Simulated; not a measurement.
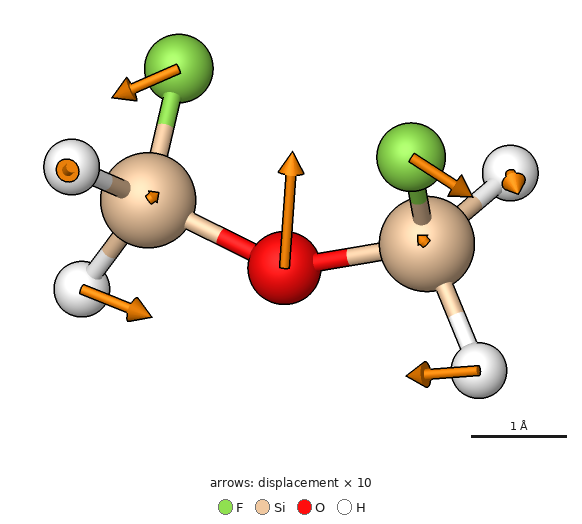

This is a relaxation of Si₂H₄OF₂. The starting structure is drawn; orange arrows show the displacements, magnified 10 times. The two geometries are superimposed by the best rigid fit.

The picture is a ball-and-stick view, seen at a tilt.

The start comes from PBE-D4/def2-SVP.

All numbers below come from RKS PBE0-D4/def2-TZVP. Set-up: force threshold 0.005 eV/Å; at most 150 steps.

**Which element moves most?**

Oxygen: up to 0.13 Å, against 0.09 Å for hydrogen.

**What happened in the run?**

The O atom moves most after the best rigid fit: 0.13 Å. Largest moves by element: O 0.13 Å, H 0.09 Å, F 0.08 Å, Si 0.02 Å. Near-neighbour distances that change, for instance: O–Si 1.663 → 1.622 Å, F–Si 1.634 → 1.593 Å, H–Si 1.497 → 1.477 Å. Among the angles between lasting bonds that change: Si–O–Si 145.2° → 153.0°. The energy falls by 0.122 eV in 7 geometry steps. The largest force component goes from 1.3 to 0.0034 eV/Å. The run took of the order of 2.4 core-minutes on a shared host.
